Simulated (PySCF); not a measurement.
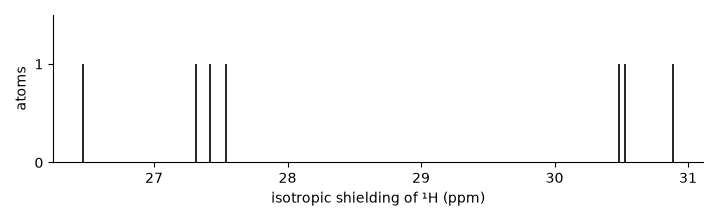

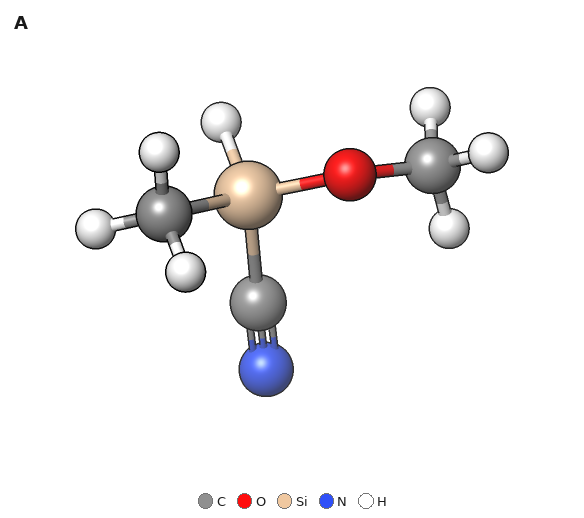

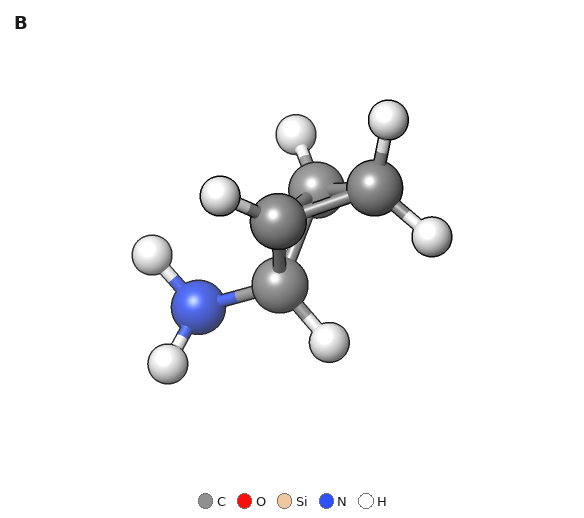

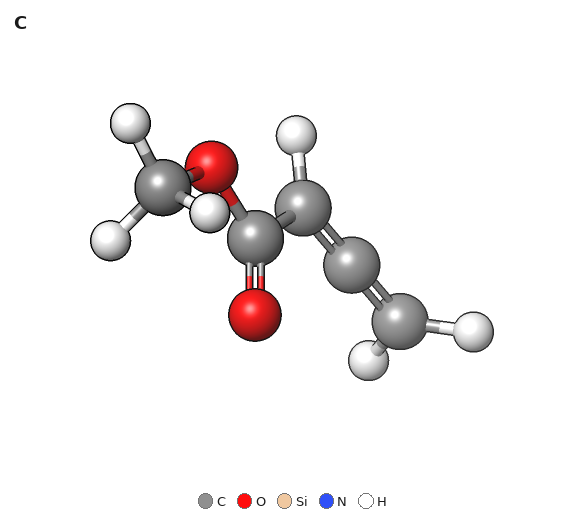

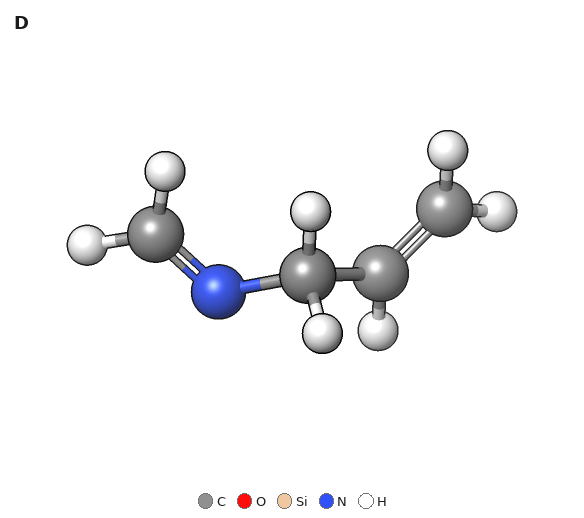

The sticks are computed shieldings of one of the molecules, for one fixed geometry (PBE0-D3(BJ)/def2-SVP) without averaging over rotations. Low shielding means a high chemical shift. Method: GIAO PBE0/pcSseg-1 NMR shielding, non-relativistic, IEF-PCM dichloromethane (PySCF 2.14.0).

Which molecule gives this pattern?

A, `CO[Si@H](C)C#N`. Its 7 H atoms give lines at 26.47, 27.31, 27.42, 27.54, 30.48, 30.53, 30.89 ppm.

Run times: 4 timed runs behind this (PBE0/pcSseg-1 NMR shielding; inputs of 12 to 13 atoms) needed 18 to 33 s of wall time each, on one thread (processor not recorded).
